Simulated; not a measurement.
# Emission and its phonon sideband

A model of a colour centre with displaced harmonic modes; the modes are chosen for illustration and stand for no material. The left panel shows one vibration and how strongly an electronic transition excites it, the right one the spectrum that follows at 400 K. The transition without any vibration lies at 0.831 eV (dashed).

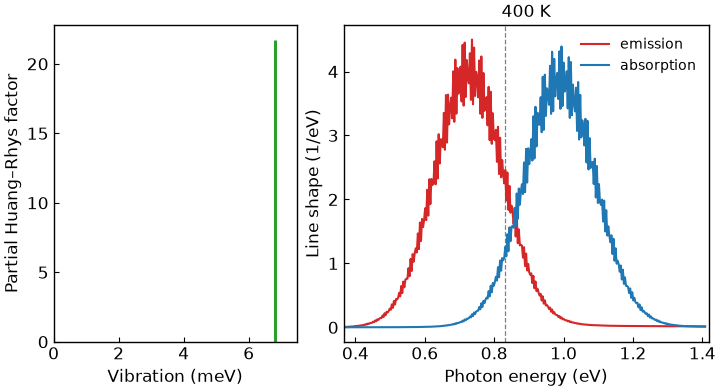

The Huang–Rhys factor is 21.70, the mean number of quanta that the transition leaves behind at low temperature, and the relaxation energy 0.15 eV. At absolute zero the zero-phonon line has a share exp(−21.70) = 3.8 × 10⁻¹⁰ of the line shape, before the factor of the photon energy that emission and absorption add, so the spectrum is all sideband. Emission peaks at 0.736 eV and absorption at 0.994 eV, on either side of the zero-phonon line.

Values given without a source come from calculations.

Measured cost: 1.1 s on 1 thread of Arm Neoverse N1, shared host (sum-sidebands (post-processing)).
